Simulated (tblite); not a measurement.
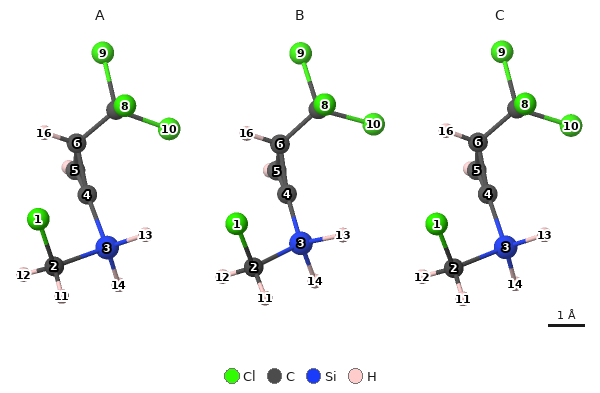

3 geometries from one relaxation of C$_{5}$H$_{6}$Cl$_{4}$Si, in shuffled order. A ball-and-stick model, seen from a free direction.

The calculation used GFN2-xTB geometry optimisation, gas phase (tblite 0.8.0). 

Put them in the order of the run, from the start to the converged end.

B, C, A. They are steps 0, 9, 51, at +0.689 eV, +0.023 eV relative to the last. The atom that moves furthest after the best rigid fit is the Si atom (0.21 Å). Largest moves by element: Si 0.21 Å, Cl 0.19 Å, H 0.16 Å, C 0.10 Å. Near-neighbour distances that change, for instance: C–Si 1.708 → 1.862 Å, C–C 1.444 → 1.516 Å, C–Si 1.850 → 1.915 Å, C–C 1.426 → 1.487 Å. Among the angles between lasting bonds that change: C–Si–C 115.5° → 105.3°, H–Si–H 105.2° → 114.1°, C–C–C 124.6° → 119.2°. After 51 geometry steps the energy has fallen by 0.689 eV.

Timing: the GFN2-xTB geometry optimisation behind this (16 atoms in its input) took 1.2 s on one thread of Arm Neoverse N1, with a peak memory of 0.18 GiB. The host was shared with other jobs, which can slow a run.
